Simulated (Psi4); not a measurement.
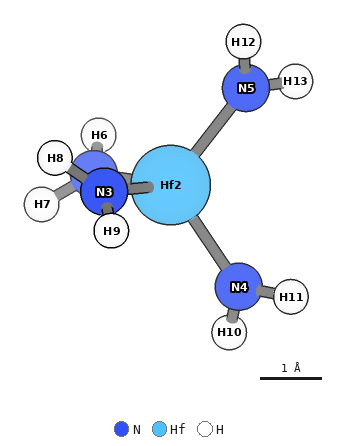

Fig. 1: The structure as given in the input (ball-and-stick view, seen at a tilt; atoms are numbered from 1 in the order of the input). Sticks mark near contacts.

# Run report: HfN4H8, single-point calculation

- system: HfN4H8, SMILES N[Hf](N)(N)N
- method: wB97X-D/def2-SVP, RKS, core potentials def2 (Psi4 1.11)

The geometry comes from this level: PBE0-D4/def2-TZVP.

Log
```
Psi4 1.11 release

   => Loading Basis Set <=

    Name: DEF2-SVP
    Role: ORBITAL
    Keyword: BASIS

    !!!  WARNING: ECP capability is in beta. Please check occupations closely.  !!!

   => WB97X-D: Empirical Dispersion <=

    Chai and Head-Gordon Dispersion Correction

        s6 =       1.000000

         ---------------------------------------------------------
                                   SCF
                              RKS Reference
                        1 Threads,   1525 MiB Core
         ---------------------------------------------------------

  ==> Geometry <==

    Molecular point group: c1
    Full point group: C1

    Geometry (in Angstrom), charge = 0, multiplicity = 1:

       Center              X                  Y                   Z               Mass
    ------------   -----------------  -----------------  -----------------  -----------------
         N           -1.892413470475     0.539945538207    -0.567404873865    14.003074004430
         HF           0.000046529525    -0.000104461793     0.000075126135   179.946557000000
         N           -0.092953470475    -1.827864461793     0.919925126135    14.003074004430
         N            1.218076529525    -0.104864461793    -1.643214873865    14.003074004430
         N            0.766776529525     1.394135538207     1.289765126135    14.003074004430
         H           -2.332203470475     1.439645538207    -0.439294873865     1.007825032230
         H           -2.571913470475    -0.096224461793    -0.961594873865     1.007825032230
         H           -0.819173470475    -2.103644461793     1.566785126135     1.007825032230
         H            0.512226529525    -2.620204461793     0.761075126135     1.007825032230
         H            0.933146529525    -0.115654461793    -2.611664873865     1.007825032230
         H            2.227966529525    -0.081414461793    -1.606064873865     1.007825032230
         H            0.882736529525     1.300285538207     2.288275126135     1.007825032230
         H            1.166046529525     2.277075538207     1.001985126135     1.007825032230

  Running in c1 symmetry.

  Rotational constants: A =      0.08662  B =      0.08464  C =      0.08464 [cm^-1]
  Rotational constants: A =   2596.74899  B =   2537.57305  C =   2537.29620 [MHz]
  Nuclear repulsion =  208.064739135954852

  Charge       = 0
  Multiplicity = 1
  Electrons    = 48
  Nalpha       = 24
  Nbeta        = 24

  ==> Algorithm <==

  SCF Algorithm Type is DF.
  DIIS enabled.
  MOM disabled.
  Fractional occupation disabled.
  Guess Type is SAD.
  Energy threshold   = 1.00e-06
  Density threshold  = 1.00e-06
  Integral threshold = 1.00e-12

  ==> Primary Basis <==

  Basis Set: DEF2-SVP
    Blend: DEF2-SVP
    Number of shells: 60
    Number of basis functions: 128
    Number of Cartesian functions: 137
    Spherical Harmonics?: true
    Max angular momentum: 3

  Core potential: DEF2-SVP
    Number of shells: 4
    Number of ECP primitives: 10
    Number of ECP core electrons: 60
    Max angular momentum: 3

  ==> DFT Potential <==

   => LibXC <=

    Version 7.1.2

   => Composite Functional: WB97X-D <=

    wB97X-D Hyb-GGA Exchange-Correlation Functional

    Deriv               =              1
    GGA                 =           TRUE
    Meta                =          FALSE

    Exchange Hybrid     =           TRUE
    MP2 Hybrid          =          FALSE

   => Exchange-Correlation Functionals <=

    1.0000   wB97X-D range-separated functional

   => Exact (HF) Exchange <=

    0.7780            HF,LR [omega = 0.2000]
    0.2220               HF

   => LibXC Density Thresholds  <==

    XC_HYB_GGA_XC_WB97X_D:  1.00E-14

   => Molecular Quadrature <=

    Radial Scheme          =       TREUTLER
    Pruning Scheme         =           NONE
    Nuclear Scheme         =       TREUTLER

    Blocking Scheme        =         OCTREE
    BS radius alpha        =              1
    Pruning alpha          =              1
    Radial Points          =             75
    Spherical Points       =            302
    Total Points           =         281376
    Total Blocks           =           2114
    Max Points             =            256
    Max Functions          =            125
    Weights Tolerance      =       1.00E-15

   => Loading Basis Set <=

    Name: (DEF2-SVP AUX)
    Role: JKFIT
    Keyword: DF_BASIS_SCF

  ==> Integral Setup <==

  DFHelper Memory: AOs need 0.249 GiB; user supplied 0.440 GiB.
  SCF_SUBTYPE=INCORE selected. In-core MEM_DF algorithm will be used.
  Using in-core AOs.

  ==> MemDFJK: Density-Fitted J/K Matrices <==

    J tasked:                   Yes
    K tasked:                   Yes
    wK tasked:                  Yes
    Omega:                2.000E-01
    Memory [MiB]:               450
    Algorithm:                 Core
    Schwarz Cutoff:           1E-12
    Mask sparsity (%):       3.0151
    Fitting Condition:        1E-10

   => Auxiliary Basis Set <=

  Basis Set: (DEF2-SVP AUX)
    Blend: DEF2-UNIVERSAL-JKFIT
    Number of shells: 193
    Number of basis functions: 679
    Number of Cartesian functions: 873
    Spherical Harmonics?: true
    Max angular momentum: 6

  Cached 100.0% of DFT collocation blocks in 0.678 [GiB].

  Minimum eigenvalue in the overlap matrix is 5.6120328986E-03.
  Reciprocal condition number of the overlap matrix is 1.1036830854E-03.
    Using symmetric orthogonalization.

  ==> Pre-Iterations <==

  SCF Guess: Superposition of Atomic Densities via on-the-fly atomic UHF (no occupation information).

   -------------------------
    Irrep   Nso     Nmo
   -------------------------
     A        128     128
   -------------------------
    Total     128     128
   -------------------------

  ==> Iterations <==

                           Total Energy        Delta E     RMS |[F,P]|

   @DF-RKS iter SAD:  -270.24444417603797   -2.70244e+02   0.00000e+00
   @DF-RKS iter   1:  -270.98821564709880   -7.43771e-01   1.03611e-02 DIIS/ADIIS
   @DF-RKS iter   2:  -270.81743263140993    1.70783e-01   1.13567e-02 DIIS/ADIIS
   @DF-RKS iter   3:  -271.77487766601291   -9.57445e-01   8.01397e-04 DIIS/ADIIS
   @DF-RKS iter   4:  -271.78080642265485   -5.92876e-03   2.39124e-04 DIIS/ADIIS
   @DF-RKS iter   5:  -271.78140214912941   -5.95726e-04   4.13471e-05 DIIS
   @DF-RKS iter   6:  -271.78142959403453   -2.74449e-05   9.14572e-06 DIIS
   @DF-RKS iter   7:  -271.78143072755512   -1.13352e-06   6.28033e-06 DIIS
   @DF-RKS iter   8:  -271.78143112348675   -3.95932e-07   8.23403e-07 DIIS
  Energy and wave function converged.

  ==> Post-Iterations <==

   Electrons on quadrature grid:
      Ntotal   =   47.9998954063 ; deviation = -1.046e-04

    Orbital Energies [Eh]
    ---------------------

    Doubly Occupied:

       1A    -14.392080     2A    -14.392007     3A    -14.391988
       4A    -14.391969     5A     -2.541395     6A     -1.371287
       7A     -1.371252     8A     -1.371249     9A     -0.888432
      10A     -0.877348    11A     -0.877340    12A     -0.877056
      13A     -0.541211    14A     -0.538233    15A     -0.534651
      16A     -0.534639    17A     -0.458929    18A     -0.427701
      19A     -0.427116    20A     -0.427090    21A     -0.338159
      22A     -0.322715    23A     -0.310944    24A     -0.310894

    Virtual:

      25A      0.071924    26A      0.083958    27A      0.102650
      28A      0.102706    29A      0.111751    30A      0.113634
      31A      0.147207    32A      0.147244    33A      0.159646
      34A      0.217443    35A      0.221018    36A      0.221029
      37A      0.234610    38A      0.266124    39A      0.281825
      40A      0.281906    41A      0.285892    42A      0.313403
      43A      0.315199    44A      0.328567    45A      0.328599
      46A      0.344930    47A      0.351968    48A      0.635219
      49A      0.635246    50A      0.665597    51A      0.708407
      52A      0.739775    53A      0.748485    54A      0.748561
      55A      0.754836    56A      0.768134    57A      0.768251
      58A      0.836513    59A      0.920464    60A      0.931001
      61A      0.931085    62A      0.942095    63A      0.945920
      64A      0.945957    65A      0.949494    66A      0.995384
      67A      0.995477    68A      1.007367    69A      1.007636
      70A      1.063992    71A      1.082552    72A      1.082782
      73A      1.101949    74A      1.167884    75A      1.175162
      76A      1.175234    77A      1.176291    78A      1.259008
      79A      1.271829    80A      1.271906    81A      1.287291
      82A      1.408566    83A      1.408592    84A      1.435489
      85A      1.439306    86A      1.443808    87A      1.730021
      88A      1.749134    89A      1.766356    90A      1.766394
      91A      1.829195    92A      1.876255    93A      1.882550
      94A      1.882563    95A      2.059284    96A      2.063391
      97A      2.063413    98A      2.079375    99A      2.247214
     100A      2.264517   101A      2.264569   102A      2.264830
     103A      2.300558   104A      2.303102   105A      2.303268
     106A      2.375926   107A      2.609148   108A      2.642739
     109A      2.642972   110A      2.646262   111A      2.688068
     112A      2.698499   113A      2.698638   114A      2.714750
     115A      2.888939   116A      2.889046   117A      2.897136
     118A      2.987283   119A      3.205165   120A      3.217799
     121A      3.217889   122A      3.223395   123A      3.436147
     124A      3.443894   125A      3.462105   126A      3.462142
     127A     72.093821   128A    707.053387

    Final Occupation by Irrep:
              A
    DOCC [    24 ]
    NA   [    24 ]
    NB   [    24 ]

  @DF-RKS Final Energy:  -271.78143112348675

   => Energetics <=

    Nuclear Repulsion Energy =            208.0647391359548521
    One-Electron Energy =                -797.1696196685463747
    Two-Electron Energy =                 342.1981779789154530
    DFT Exchange-Correlation Energy =     -24.8685916619992931
    Empirical Dispersion Energy =          -0.0061369078113396
    VV10 Nonlocal Energy =                  0.0000000000000000
    Total Energy =                       -271.7814311234867546

Computation Completed

Properties will be evaluated at   0.000000,   0.000000,   0.000000 [a0]

Properties computed using the SCF density matrix

 Multipole Moments:

 ------------------------------------------------------------------------------------
     Multipole            Electronic (a.u.)      Nuclear  (a.u.)        Total (a.u.)
 ------------------------------------------------------------------------------------

 L = 1.  Multiply by 2.5417464519 to convert [e a0] to [Debye]
 Dipole X            :          0.0085208           -0.0079493            0.0005715
 Dipole Y            :         -0.0177600            0.0152611           -0.0024989
 Dipole Z            :          0.0130030           -0.0115348            0.0014682
 Magnitude           :                                                    0.0029541

 ------------------------------------------------------------------------------------

	total time  =         12 seconds =       0.20 minutes
```

Standard output
```
wb97x-d/def2-SVP energy: -271.7814311235 Eh
```

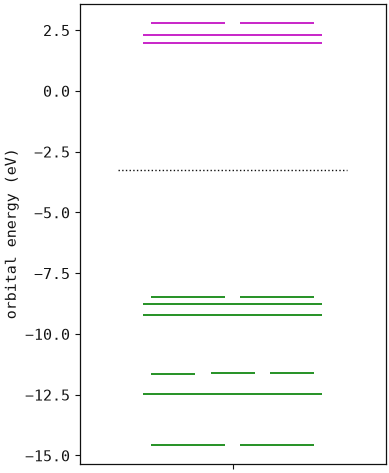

Fig. 2: Orbital energies near the frontier; the dotted line parts filled from empty levels, and levels within 0.02 eV of each other stand side by side. Highest filled −8.46 eV, lowest empty 1.96 eV, 10.42 eV apart.

The run was set up as follows.

Input (job.py)
```python
import psi4

psi4.set_memory(1600000000)
psi4.set_num_threads(1)
psi4.set_output_file('output.dat', False)

with open('h8hfn4.xyz') as f:
    atoms = ''.join(f.readlines()[2:])
geom = psi4.geometry('0 1\n' + atoms + 'symmetry c1')

options = {'reference': 'rks'}
psi4.set_options(options)

e_tot = psi4.energy('wb97x-d/def2-SVP')
print(f'wb97x-d/def2-SVP energy: {e_tot:.10f} Eh')
```

File h8hfn4.xyz
```
13
H8HfN4
N     -1.892290     0.539860    -0.567300
Hf     0.000170    -0.000190     0.000180
N     -0.092830    -1.827950     0.920030
N      1.218200    -0.104950    -1.643110
N      0.766900     1.394050     1.289870
H     -2.332080     1.439560    -0.439190
H     -2.571790    -0.096310    -0.961490
H     -0.819050    -2.103730     1.566890
H      0.512350    -2.620290     0.761180
H      0.933270    -0.115740    -2.611560
H      2.228090    -0.081500    -1.605960
H      0.882860     1.300200     2.288380
H      1.166170     2.276990     1.002090
```

Command:
```bash
python job.py
```

Results in brief

- outcome: converged
- total energy: −271.781431 hartree
- dispersion energy: −0.006137 hartree
- basis functions: 128
- HOMO: −8.46 eV
- LUMO: 1.96 eV
- dipole moment: 0.01 D
- hardware: 1 thread of Intel Xeon @ 2.90GHz (Ice Lake), 64 GiB of memory available, shared host
- wall time: 13 s
- peak memory: 1.2 GiB
